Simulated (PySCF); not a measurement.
# BCCD(T)/STO-6G run of BH3O (SMILES BO)

What is the energy change on altering one bond length of BH3O at BCCD(T)/STO-6G? The job is set up through a Python script.

The calculation is run with PySCF 2.14.0.

**1. The molecule**

BH3O has 5 atoms, charge 0, and is taken as a singlet. As SMILES, `BO`. The shape is that of a PBE0-D4/def2-TZVP optimisation. This is one conformer, not always the lowest.

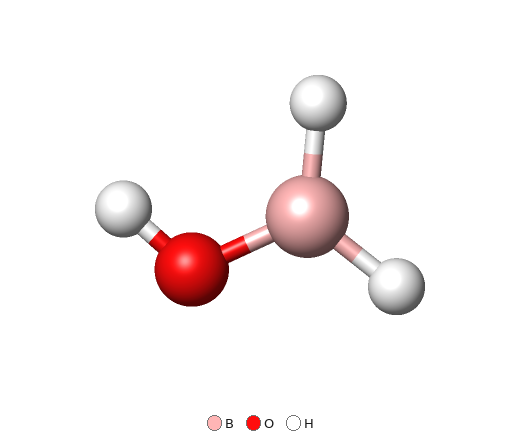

The structure, seen from a chosen angle (boron pink, oxygen red, hydrogen white).

**2. A single-point energy at BCCD(T)/STO-6G**

Input file calc.py:

```python
from pyscf import gto, cc
from pyscf.cc.bccd import bccd_kernel_

mol = gto.M(
    atom='''
B     -0.226600    -0.352800     0.074700
O      0.413500     0.801800     0.345900
H     -0.820300    -0.865500     0.977800
H     -0.190600    -0.828900    -1.028100
H      0.874000     1.171800    -0.411700
''',
    verbose=4,
    charge=0,
    basis='sto-6g',
    max_memory=1860,
)

hf = mol.RHF()
hf.conv_tol = 1e-10
hf.kernel()
if not hf.converged:
    hf = hf.newton().run(hf.mo_coeff, hf.mo_occ)

mycc = cc.CCSD(hf, frozen=2).run()
mycc = bccd_kernel_(mycc, diis=True)
e_t = mycc.ccsd_t()
e_tot = mycc.e_tot + e_t
print(f'total energy: {e_tot:.8f} hartree')
```

Command:

```console
$ OMP_NUM_THREADS=1 python calc.py
```

The log of the run:

```text
PySCF version 2.14.0

[... 57 lines left out ...]
converged SCF energy = -100.952547028452
[... 12 lines left out ...]
Init t2, MP2 energy = -101.036464079913  E_corr(MP2) -0.0839170514619355
[... 11 lines left out ...]
CCSD converged
[... 24 lines left out ...]
CCSD converged
[... 22 lines left out ...]
CCSD converged
[... 21 lines left out ...]
CCSD converged
[... 3 lines left out ...]
******** <class 'pyscf.cc.ccsd.CCSD'> ********
CC2 = 0
CCSD nocc = 6, nmo = 11
frozen orbitals 2
max_cycle = 50
direct = 0
conv_tol = 1e-07
conv_tol_normt = 1e-05
diis_space = 6
diis_start_cycle = 0
diis_start_energy_diff = 1e+09
Init E_corr(CCSD) = -0.11242614936772
cycle = 1  E_corr(CCSD) = -0.112425913120984  dE = 2.36246737e-07  norm(t1,t2) = 1.50343e-05
cycle = 2  E_corr(CCSD) = -0.112426033957678  dE = -1.20836694e-07  norm(t1,t2) = 3.12445e-06
cycle = 3  E_corr(CCSD) = -0.112426041726332  dE = -7.76865433e-09  norm(t1,t2) = 1.18238e-06
CCSD converged
E(CCSD) = -101.0588799287071  E_corr = -0.1124260417263323
BCC iter:    3  E:    -101.058879928707  dE:   -7.792e-08  |t1|:    1.255e-06
CCSD(T) correction = -0.00430133010471354
total energy: -101.06318126 hartree
```

It took 1.1 s on 1 thread of Arm Neoverse V1, shared host; peak memory 0.12 GiB.

**3. The distorted shape at the same level**

Input file calc.py:

```python
from pyscf import gto, cc
from pyscf.cc.bccd import bccd_kernel_

mol = gto.Mole()
mol.atom = '''
B     -0.509848     0.412952     2.641971
O      0.699766     2.594830     3.154465
H     -1.631779    -0.555910     4.348583
H     -0.360182    -1.566394    -1.942827
H      1.569984     3.294029     1.722809
'''
mol.verbose = 3
mol.max_memory = 1860
mol.basis = 'sto-6g'
mol.unit = 'bohr'
mol.build()

calc0 = mol.RHF()
calc0.conv_tol = 1e-10
calc0.kernel()
if not calc0.converged:
    calc0 = calc0.newton().run(calc0.mo_coeff, calc0.mo_occ)

mycc = cc.CCSD(calc0, frozen=2).run()
mycc = bccd_kernel_(mycc, diis=True)
e_t = mycc.ccsd_t()
etot = mycc.e_tot + e_t
print('Final energy', etot)
```

Command:

```console
$ OMP_NUM_THREADS=1 python calc.py
```

The log of the run:

```text
converged SCF energy = -100.635557174328
E(CCSD) = -100.8633518001631  E_corr = -0.2277946258353013
BCCD loop starts.

[... 25 lines left out ...]
CCSD converged
[... 26 lines left out ...]
CCSD converged
[... 23 lines left out ...]
CCSD converged
[... 21 lines left out ...]
CCSD converged
[... 3 lines left out ...]
******** <class 'pyscf.cc.ccsd.CCSD'> ********
CC2 = 0
CCSD nocc = 6, nmo = 11
frozen orbitals 2
max_cycle = 50
direct = 0
conv_tol = 1e-07
conv_tol_normt = 1e-05
diis_space = 6
diis_start_cycle = 0
diis_start_energy_diff = 1e+09
Init E_corr(CCSD) = -0.237951739306842
cycle = 1  E_corr(CCSD) = -0.237951669971266  dE = 6.93355757e-08  norm(t1,t2) = 1.3947e-05
cycle = 2  E_corr(CCSD) = -0.237951657741732  dE = 1.22295346e-08  norm(t1,t2) = 4.79579e-06
CCSD converged
E(CCSD) = -100.862377617091  E_corr = -0.2379516577417318
BCC iter:    4  E:    -100.862377617091  dE:   -8.397e-08  |t1|:    1.786e-06
CCSD(T) correction = -0.00999858908922833
Final energy -100.8723762061802
```

Wall time 1.2 s (1 thread of Arm Neoverse V1, shared host); peak memory 0.12 GiB.

**4. Summary of results**

Level: BCCD(T)/STO-6G, 2 core orbitals frozen.

| quantity | value |
| --- | --- |
| first shape: total energy | -101.06318 Eh |
| first shape: correlation energy (2 core orbitals frozen) | -110.6 mEh |
| first shape: (T) correction | -4.30 mEh |
| distorted shape: total energy | -100.87238 Eh |
| distorted shape: correlation energy (2 core orbitals frozen) | -236.8 mEh |
| distorted shape: (T) correction | -10.00 mEh |
| energy change with the B1–H4 bond stretched from 1.202 to 2.644 Å | 5.192 eV |

What this shows: With the B1–H4 bond stretched from 1.202 to 2.644 Å the energy rises by 5.19 eV (501 kJ/mol). The first shape isn't relaxed at this level, so the change isn't measured from a minimum. The minimal basis adds a large error of its own. The triples (first shape) make up 3.9 % of the correlation energy. The triples (distorted shape) make up 4.2 % of the correlation energy.
